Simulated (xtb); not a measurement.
# C5H15MoO5: single-point calculation

The run: single-point calculation of C5H15MoO5 (Mo(OMe)5), multiplicity 2. Method and program: GFN2-xTB (xtb 6.7.1).

The geometry comes from this level: GFN2-xTB.

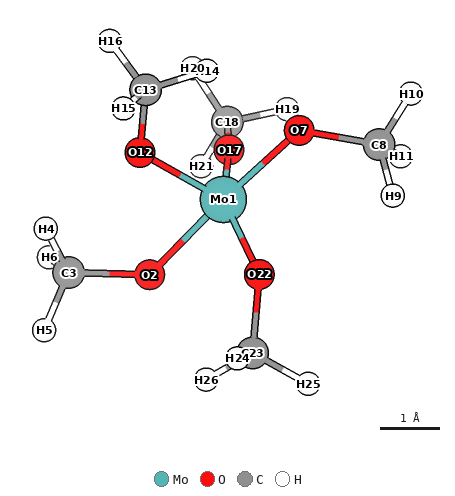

The input geometry (ball-and-stick view, seen at a tilt; atoms are numbered from 1 in the order of the input). Sticks mark near contacts.

Input file (start.xyz):
```
26

Mo    -0.17600000    -0.04535000    -0.01463000
O      0.01864000    -0.39191000     1.87424000
C      0.92198000     0.12106000     2.79152000
H      1.78513000     0.56568000     2.27123000
H      1.27845000    -0.67488000     3.46140000
H      0.44137000     0.89561000     3.40807000
O     -0.33093000     0.15494000    -1.92651000
C     -1.28617000    -0.49573000    -2.68955000
H     -1.08086000    -1.57982000    -2.70903000
H     -1.26652000    -0.12246000    -3.72287000
H     -2.30266000    -0.33540000    -2.28152000
O      1.60804000     0.65553000    -0.04062000
C      2.31690000     1.12254000    -1.15459000
H      1.71773000     1.00557000    -2.06742000
H      3.24980000     0.55188000    -1.25129000
H      2.56217000     2.18283000    -1.00915000
O     -1.25050000     1.30000000     0.27139000
C     -2.12174000     2.27378000     0.71914000
H     -3.04113000     2.27468000     0.11564000
H     -1.64415000     3.25983000     0.63933000
H     -2.38530000     2.08608000     1.77126000
O      0.03297000    -1.78269000    -0.28782000
C      0.20194000    -3.01109000     0.33168000
H      1.14077000    -3.46872000    -0.00848000
H     -0.63098000    -3.68508000     0.08658000
H      0.24103000    -2.85685000     1.42200000
```

File .CHRG:
```
0
```

File .UHF:
```
1
```

File xcontrol:
```
$scc
   broydamp=0.05
$end
```

Command:
```bash
xtb --sp -I xcontrol --gfn2 -- start.xyz | tee xtb.out
```

The program's output:
```
* xtb version 6.7.1
   ID    Z sym.   atoms
    1   42 Mo     1
    2    8 O      2, 7, 12, 17, 22
    3    6 C      3, 8, 13, 18, 23
    4    1 H      4-6, 9-11, 14-16, 19-21, 24-26

           -------------------------------------------------
          |                Calculation Setup                |
           -------------------------------------------------

          program call               : xtb --sp -I xcontrol --gfn2 -- start.xyz
          coordinate file            : start.xyz
          omp threads                :                     1

           -------------------------------------------------
          |                 G F N 2 - x T B                 |
           -------------------------------------------------

      * Hamiltonian:
        H0-scaling (s, p, d)           1.850000    2.230000    2.230000
        zeta-weighting                 0.500000
      * Dispersion:
        s8                             2.700000
        a1                             0.520000
        a2                             5.000000
        s9                             5.000000
      * Repulsion:
        kExp                           1.500000    1.000000
        rExp                           1.000000
      * Coulomb:
        alpha                          2.000000
        third order                    shell-resolved
        anisotropic                    true
        a3                             3.000000
        a5                             4.000000
        cn-shift                       1.200000
        cn-exp                         4.000000
        max-rad                        5.000000

          ...................................................
          :                      SETUP                      :
          :.................................................:
          :  # basis functions                  65          :
          :  # atomic orbitals                  64          :
          :  # shells                           38          :
          :  # electrons                        71          :
          :  max. iterations                   250          :
          :  Hamiltonian                  GFN2-xTB          :
          :  restarted?                      false          :
          :  GBSA solvation                  false          :
          :  PC potential                    false          :
          :  electronic temp.          300.0000000     K    :
          :  accuracy                    1.0000000          :
          :  -> integral cutoff          0.2500000E+02      :
          :  -> integral neglect         0.1000000E-07      :
          :  -> SCF convergence          0.1000000E-05 Eh   :
          :  -> wf. convergence          0.1000000E-03 e    :
          :  Broyden damping             0.0500000          :
          :  net charge                          0          :
          :  unpaired electrons                  1          :
          ...................................................

 iter      E             dE          RMSdq      gap      omega  full diag
   1    -40.7376081 -0.407376E+02  0.584E+00    2.11       0.0  T
   2    -40.9044529 -0.166845E+00  0.509E+00    2.05       1.0  T
   3    -41.1024434 -0.197990E+00  0.368E+00    1.90       1.0  T
   4    -41.0902638  0.121796E-01  0.252E+00    1.80       1.0  T
   5    -41.1161695 -0.259057E-01  0.152E+00    1.87       1.0  T
   6    -41.1211928 -0.502338E-02  0.722E-01    1.88       1.0  T
   7    -41.1210396  0.153283E-03  0.654E-01    1.89       1.0  T
   8    -41.1246136 -0.357401E-02  0.177E-01    1.91       1.0  T
   9    -41.1249544 -0.340833E-03  0.119E-01    1.92       1.0  T
  10    -41.1248779  0.764963E-04  0.135E-01    1.92       1.0  T
  11    -41.1249701 -0.921546E-04  0.555E-02    1.92       1.0  T
  12    -41.1249766 -0.653340E-05  0.487E-02    1.92       1.0  T
  13    -41.1249892 -0.125894E-04  0.289E-02    1.92       1.0  T
  14    -41.1249912 -0.199649E-05  0.187E-02    1.92       1.1  T
  15    -41.1249959 -0.472940E-05  0.472E-03    1.92       4.2  T
  16    -41.1249960 -0.599627E-07  0.326E-03    1.92       6.0  T
  17    -41.1249960  0.315609E-08  0.231E-03    1.92       8.5  T
  18    -41.1249960 -0.168881E-07  0.199E-03    1.92       9.9  T
  19    -41.1249960 -0.184692E-07  0.512E-04    1.92      38.3  T
  20    -41.1249960 -0.564704E-09  0.227E-04    1.92      86.5  T

   *** convergence criteria satisfied after 20 iterations ***

         #    Occupation            Energy/Eh            Energy/eV
      -------------------------------------------------------------
         1        2.0000           -0.7165961             -19.4996
       ...           ...                  ...                  ...
        30        2.0000           -0.4089592             -11.1283
        31        2.0000           -0.4008381             -10.9074
        32        2.0000           -0.3969278             -10.8010
        33        2.0000           -0.3803553             -10.3500
        34        2.0000           -0.3747184             -10.1966
        35        2.0000           -0.3708632             -10.0917
        36        1.0000           -0.2796065              -7.6085 (HOMO)
        37                         -0.2089103              -5.6847 (LUMO)
        38                         -0.2048999              -5.5756
        39                         -0.1953486              -5.3157
        40                          0.0326238               0.8877
        41                          0.0610035               1.6600
       ...                                ...                  ...
        64                          0.9648175              26.2540
      -------------------------------------------------------------
                  HL-Gap            0.0706963 Eh            1.9237 eV
             Fermi-level           -0.2847466 Eh           -7.7484 eV

 SCC (total)                   0 d,  0 h,  0 min,  0.033 sec
 SCC setup                      ...        0 min,  0.000 sec (  0.491%)
 Dispersion                     ...        0 min,  0.000 sec (  0.522%)
 classical contributions        ...        0 min,  0.000 sec (  0.141%)
 integral evaluation            ...        0 min,  0.004 sec ( 10.752%)
 iterations                     ...        0 min,  0.020 sec ( 59.025%)
 molecular gradient             ...        0 min,  0.009 sec ( 27.956%)
 printout                       ...        0 min,  0.000 sec (  1.081%)

         :::::::::::::::::::::::::::::::::::::::::::::::::::::
         ::                     SUMMARY                     ::
         :::::::::::::::::::::::::::::::::::::::::::::::::::::
         :: total energy             -40.820119760152 Eh    ::
         :: gradient norm              0.000365254028 Eh/a0 ::
         :: HOMO-LUMO gap              1.923743132497 eV    ::
         ::.................................................::
         :: SCC energy               -41.124729402898 Eh    ::
         :: -> isotropic ES            0.176876126824 Eh    ::
         :: -> anisotropic ES          0.001326613803 Eh    ::
         :: -> anisotropic XC          0.005819668530 Eh    ::
         :: -> dispersion             -0.021150516541 Eh    ::
         :: repulsion energy           0.304609642746 Eh    ::
         :: add. restraining           0.000000000000 Eh    ::
         :: total charge               0.000000000000 e     ::
         :::::::::::::::::::::::::::::::::::::::::::::::::::::

           -------------------------------------------------
          |                Property Printout                |
           -------------------------------------------------

    * Orbital Energies and Occupations

         #    Occupation            Energy/Eh            Energy/eV
      -------------------------------------------------------------
         1        2.0000           -0.7165961             -19.4996
       ...           ...                  ...                  ...
        24        2.0000           -0.4894398             -13.3183
        25        2.0000           -0.4841649             -13.1748
        26        2.0000           -0.4498025             -12.2397
        27        2.0000           -0.4457338             -12.1290
        28        2.0000           -0.4320980             -11.7580
        29        2.0000           -0.4190956             -11.4042
        30        2.0000           -0.4089592             -11.1283
        31        2.0000           -0.4008381             -10.9074
        32        2.0000           -0.3969278             -10.8010
        33        2.0000           -0.3803553             -10.3500
        34        2.0000           -0.3747184             -10.1966
        35        2.0000           -0.3708632             -10.0917
        36        1.0000           -0.2796065              -7.6085 (HOMO)
        37                         -0.2089103              -5.6847 (LUMO)
        38                         -0.2048999              -5.5756
        39                         -0.1953486              -5.3157
        40                          0.0326238               0.8877
        41                          0.0610035               1.6600
        42                          0.0750517               2.0423
        43                          0.0790668               2.1515
        44                          0.0920267               2.5042
        45                          0.1357327               3.6935
        46                          0.1417594               3.8575
        47                          0.1494105               4.0657
       ...                                ...                  ...
        64                          0.9648175              26.2540
      -------------------------------------------------------------
                  HL-Gap            0.0706963 Eh            1.9237 eV
             Fermi-level           -0.2847466 Eh           -7.7484 eV

     #   Z          covCN         q      C6AA      α(0)
     1  42 Mo       4.382     1.006   334.166    37.598
     2   8 O        1.650    -0.489    22.653     6.425
     3   6 C        3.688     0.065    19.673     6.348
     4   1 H        0.923     0.056     2.248     2.345
     5   1 H        0.923     0.033     2.548     2.496
     6   1 H        0.923     0.033     2.551     2.498
     7   8 O        1.650    -0.500    22.905     6.460
     8   6 C        3.744     0.076    19.388     6.281
     9   1 H        0.923     0.040     2.454     2.450
    10   1 H        0.923     0.038     2.477     2.461
    11   1 H        0.922     0.026     2.651     2.546
    12   8 O        1.649    -0.385    20.571     6.123
    13   6 C        3.710     0.041    20.013     6.393
    14   1 H        0.923     0.089     1.893     2.152
    15   1 H        0.924     0.059     2.210     2.325
    16   1 H        0.923     0.056     2.241     2.341
    17   8 O        1.656    -0.364    20.171     6.063
    18   6 C        3.652     0.063    19.825     6.394
    19   1 H        0.923     0.060     2.200     2.320
    20   1 H        0.923     0.068     2.109     2.271
    21   1 H        0.923     0.064     2.148     2.292
    22   8 O        1.655    -0.384    20.540     6.118
    23   6 C        3.693     0.058    19.775     6.363
    24   1 H        0.923     0.063     2.161     2.299
    25   1 H        0.923     0.054     2.276     2.360
    26   1 H        0.923     0.076     2.019     2.222

 Mol. C6AA /au·bohr⁶  :       7323.995905
 Mol. C8AA /au·bohr⁸  :     243541.912788
 Mol. α(0) /au        :        135.943834

Wiberg/Mayer (AO) data.
largest (>0.10) Wiberg bond orders for each atom

 ---------------------------------------------------------------------------
     #   Z sym  total        # sym  WBO       # sym  WBO       # sym  WBO
 ---------------------------------------------------------------------------
     1  42 Mo   6.007 --    17 O    1.185    22 O    1.153    12 O    1.113
                             2 O    0.916     7 O    0.857
     2   8 O    2.135 --     3 C    1.011     1 Mo   0.916
     3   6 C    3.964 --     2 O    1.011     5 H    0.971     6 H    0.963
                             4 H    0.931
     4   1 H    0.996 --     3 C    0.931
     5   1 H    0.997 --     3 C    0.971
     6   1 H    0.997 --     3 C    0.963
     7   8 O    2.090 --     8 C    1.016     1 Mo   0.857
     8   6 C    3.971 --     7 O    1.016    10 H    0.972     9 H    0.944
                            11 H    0.936
     9   1 H    0.998 --     8 C    0.944
    10   1 H    0.997 --     8 C    0.972
    11   1 H    0.999 --     8 C    0.936
    12   8 O    2.285 --     1 Mo   1.113    13 C    0.983
    13   6 C    3.949 --    12 O    0.983    16 H    0.965    15 H    0.965
                            14 H    0.924
    14   1 H    0.992 --    13 C    0.924
    15   1 H    0.996 --    13 C    0.965
    16   1 H    0.997 --    13 C    0.965
    17   8 O    2.388 --     1 Mo   1.185    18 C    0.994
    18   6 C    3.941 --    17 O    0.994    19 H    0.958    20 H    0.958
                            21 H    0.951
    19   1 H    0.996 --    18 C    0.958
    20   1 H    0.994 --    18 C    0.958
    21   1 H    0.995 --    18 C    0.951
    22   8 O    2.343 --     1 Mo   1.153    23 C    0.990
    23   6 C    3.945 --    22 O    0.990    25 H    0.963    24 H    0.960
                            26 H    0.935
    24   1 H    0.994 --    23 C    0.960
    25   1 H    0.997 --    23 C    0.963
    26   1 H    0.994 --    23 C    0.935
 ---------------------------------------------------------------------------

Topologies differ in total number of bonds
Writing topology from bond orders to xtbtopo.mol

molecular dipole:
                 x           y           z       tot (Debye)
 q only:       -0.296       0.144       0.119
   full:       -0.697       0.052       0.077       1.787
molecular quadrupole (traceless):
                xx          xy          yy          xz          yz          zz
 q only:        1.531      -2.669       5.557      -0.789       1.769      -7.088
  q+dip:        2.110      -3.159       5.632      -0.723       2.412      -7.742
   full:        2.082      -3.054       5.762      -0.459       2.527      -7.843

           -------------------------------------------------
          | TOTAL ENERGY              -40.820119760152 Eh   |
          | GRADIENT NORM               0.000365254028 Eh/α |
          | HOMO-LUMO GAP               1.923743132497 eV   |
           -------------------------------------------------

------------------------------------------------------------------------
------------------------------------------------------------------------
 total:
 *  cpu-time:     0 d,  0 h,  0 min,  0.046 sec
 * ratio c/w:     0.975 speedup
 SCF:
 *  cpu-time:     0 d,  0 h,  0 min,  0.033 sec
 * ratio c/w:     0.984 speedup
```

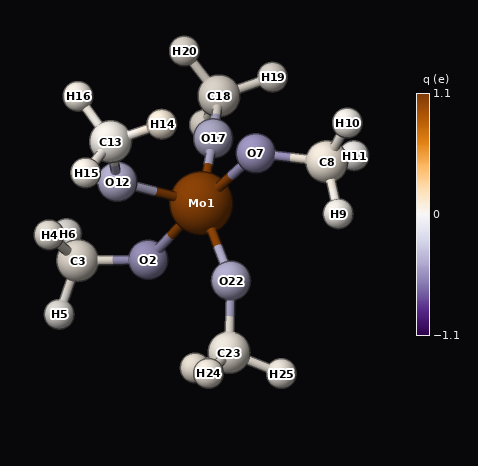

Mulliken charges, as the colour of each atom (ball-and-stick view, seen at a tilt; atoms are numbered from 1 in the order of the input). By element: Mo +1.01, O −0.50 to −0.36, C +0.04 to +0.08 and H +0.03 to +0.09 e.

Summary:

| quantity | value |
| --- | --- |
| outcome | converged |
| electrons treated | 71 |
| total energy | −40.820120 hartree |
| dispersion energy | −0.021151 hartree |
| basis functions | 65 |
| dipole moment | 1.79 D |
| hardware | 1 thread of Intel Xeon @ 2.70GHz, 189 GiB of memory available, shared host |
| peak memory | 0.071 GiB |

Remarks:

Settings noted for this run: method = gfn2-xtb; task = energy; x = {"broyden_damping": 0.05}. Also noted for this run: no spin polarisation: high-spin states lie too high.
